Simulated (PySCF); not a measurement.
**Excited-state calculation of CH$_{6}$N$_{2}$Si$_{2}$**

CH$_{6}$N$_{2}$Si$_{2}$, computed with TDDFT PBE0/def2-SVPD, vertical, gas phase, core orbitals frozen in the response (PySCF 2.14.0).

The geometry comes from this level: GFN2-xTB. It belongs to a series of runs on one base structure; here: PBE0/def2-SVPD; 1 states; guess sap; damp 0.2.

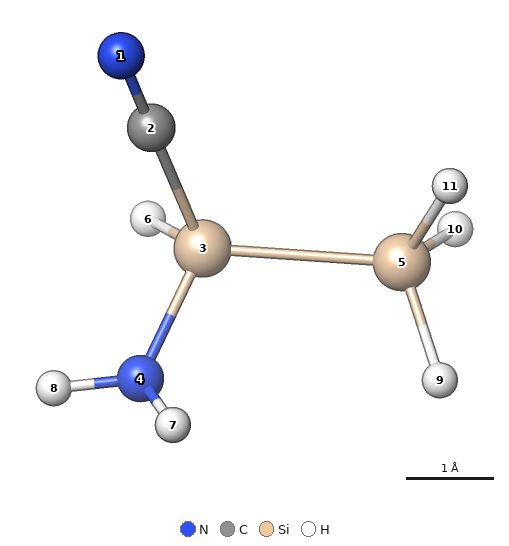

The structure as given in the input (ball-and-stick view, seen at a tilt; atoms are numbered from 1 in the order of the input). Bond lengths as drawn: C–N 1.15 Å, C–Si 1.88 Å, H–N 1.01 Å, H–Si 1.46 to 1.47 Å, N–Si 1.72 Å and Si–Si 2.31 Å.

### Input
```
{"job": {"kind": "uv", "xc": "PBE0", "basis": "def2-SVPD", "nstates": 1, "ntriplets": 0, "tda": false, "scf": {"guess": "sap", "damp": 0.2}}, "charge": 0, "multiplicity": 1}
N     -0.868821     2.940630    -0.759972
C     -0.690296     1.808820    -0.709693
Si    -0.390666    -0.043672    -0.565357
N     -1.586328    -0.790706     0.426410
Si     1.706477    -0.404846     0.328828
H     -0.695924    -0.511171    -1.923199
H     -1.507613    -0.760092     1.429717
H     -2.557284    -0.753852     0.159546
H      1.662643    -1.301741     1.488167
H      2.587355    -1.018991    -0.667211
H      2.345882     0.838290     0.766802
```

The first line tells a small driver script what to run in PySCF; the rest is the geometry in Å.

Run as:
```bash
OMP_NUM_THREADS=1 python <driver script> task.json out
```

### The program's output
```
damping 0.20 in the first 6 cycles
final grid: 89280 points
cycle   1  E = -725.5462031086  dE =  2.902e+00  |g| = 3.087e+00  |ddm| = 1.736e+02
cycle   2  E = -712.2900008451  dE =  1.326e+01  |g| = 6.293e+00  |ddm| = 1.735e+02
cycle   3  E = -688.6733526187  dE =  2.362e+01  |g| = 6.594e+00  |ddm| = 3.041e+01
cycle   4  E = -673.5189336413  dE =  1.515e+01  |g| = 1.097e+01  |ddm| = 3.918e+01
cycle   5  E = -682.3847437350  dE = -8.866e+00  |g| = 8.626e+00  |ddm| = 3.314e+01
cycle   6  E = -629.1586575625  dE =  5.323e+01  |g| = 1.527e+01  |ddm| = 4.567e+01
cycle   7  E = -647.9249655541  dE = -1.877e+01  |g| = 1.204e+01  |ddm| = 7.471e+01
cycle   8  E = -664.0404032709  dE = -1.612e+01  |g| = 8.790e+00  |ddm| = 7.101e+01
cycle   9  E = -707.4198357949  dE = -4.338e+01  |g| = 5.808e+00  |ddm| = 3.447e+01
cycle  10  E = -716.1577704396  dE = -8.738e+00  |g| = 4.128e+00  |ddm| = 6.035e+01
cycle  11  E = -722.1843958603  dE = -6.027e+00  |g| = 3.903e+00  |ddm| = 5.994e+01
cycle  12  E = -728.8089769473  dE = -6.625e+00  |g| = 1.554e+00  |ddm| = 3.660e+00
cycle  13  E = -728.7922054450  dE =  1.677e-02  |g| = 1.705e+00  |ddm| = 2.621e+00
cycle  14  E = -729.3955730184  dE = -6.034e-01  |g| = 6.046e-01  |ddm| = 1.825e+00
cycle  15  E = -729.4970401244  dE = -1.015e-01  |g| = 1.747e-01  |ddm| = 6.559e-01
cycle  16  E = -729.5063554539  dE = -9.315e-03  |g| = 4.775e-02  |ddm| = 3.672e-01
cycle  17  E = -729.5070725382  dE = -7.171e-04  |g| = 1.090e-02  |ddm| = 1.029e-01
cycle  18  E = -729.5071042499  dE = -3.171e-05  |g| = 4.028e-03  |ddm| = 2.360e-02
cycle  19  E = -729.5071089668  dE = -4.717e-06  |g| = 5.735e-04  |ddm| = 7.280e-03
cycle  20  E = -729.5071090778  dE = -1.110e-07  |g| = 1.944e-04  |ddm| = 1.450e-03
cycle  21  E = -729.5071090894  dE = -1.156e-08  |g| = 5.787e-05  |ddm| = 4.044e-04
cycle  22  E = -729.5071090904  dE = -1.013e-09  |g| = 1.112e-05  |ddm| = 1.072e-04
cycle  23  E = -729.5071090904  dE = -3.388e-11  |g| = 4.819e-06  |ddm| = 2.293e-05
converged SCF energy = -729.5071090904

Static polarisability (au): isotropic 78.411, principal 66.177 78.092 90.966

Singlet excitations
state   eV       nm        f      main configurations
  1   5.6992    217.5   0.01492   H->L 0.98
```

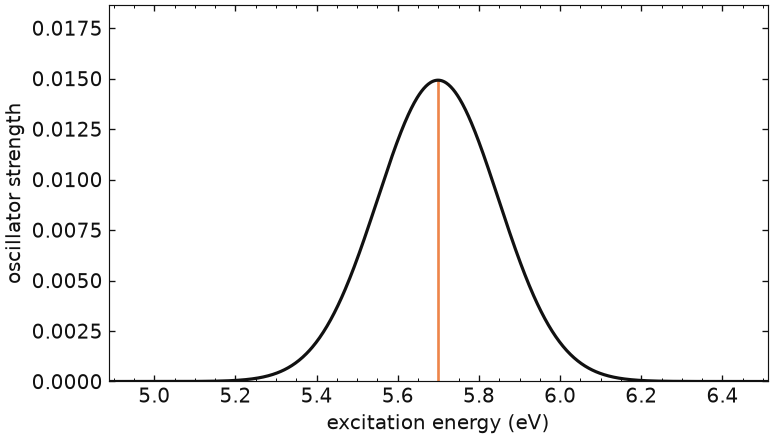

Computed excitations as sticks (degenerate states added up, dark ones marked on the axis), with a Gaussian envelope of 0.35 eV full width at half maximum, scaled to the tallest. Of the 1 states the lowest lies at 5.70 eV (f = 0.015); the strongest line is at 5.70 eV, or 218 nm (f = 0.015).

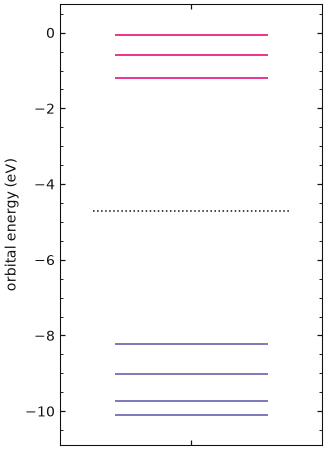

Orbital energies near the frontier; the dotted line parts filled from empty levels, and levels within 0.02 eV of each other stand side by side. Highest filled −8.23 eV, lowest empty −1.19 eV, 7.04 eV apart.

### Key numbers

- outcome: converged
- total energy: −729.507109 hartree
- HOMO: −8.23 eV
- LUMO: −1.19 eV
- dipole moment: 3.68 D
- mean polarisability: 78.41 a.u.
- lowest excitation: 5.70 eV
- hardware: 1 CPU thread, shared host
- wall time: 13 s
- peak memory: 0.66 GiB

Settings chosen away from the usual ones: PBE0/def2-SVPD; 1 states; guess sap; damp 0.2.

Hardware used: one thread of Arm Neoverse V2. The machine was shared with other jobs.
